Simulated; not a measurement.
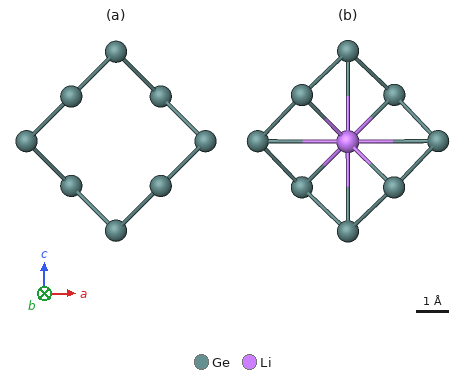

Left: perfect Ge. Right: the same region with one point defect, after relaxing the atoms in a supercell of 64 sites. The picture is a ball-and-stick view of the atoms within 4.6 Å of one point, in a slice 4.2 Å thick across the line of sight, seen along the b axis.

Level of theory: DFT, HSE06, PAW, plane waves. (plane-wave cutoff 420 eV; k-point mesh 1 × 1 × 1; mesh shifted by (0.25, 0.25, 0.25); no spin polarisation) Fermi-Dirac smearing of 0.01 eV. A uniform background neutralises the charged cell. The axes drawn are those of the host's conventional cell.

**What kind of defect was made?**

An extra lithium atom is put between the host's atoms (an interstitial).

The charge state of the cell is +1.

**What does the relaxation do around it?**

The Li atom starts with 10 Ge at 2.46 to 2.84 Å around its place and ends with 10 Ge at 2.53 to 2.87 Å. Of the host's atoms, a germanium atom moves furthest from its site, by 0.09 Å.

Limits of the set-up: the cell is charged, on a uniform background, and energies carry no finite-size correction.

The HSE06 relaxation behind this (65 atoms in its input) took 46 s on one NVIDIA GB200 GPU, with 8 threads of Arm Neoverse V2. Launch command: `dft run in.yaml --threads 8 --pin off --max-ram 118750MiB --runs-dir r --events-out ev --progress --plain --backend cuda --devices 0, --max-vram 170GiB`. The machine was shared with other jobs. The program was a development build.
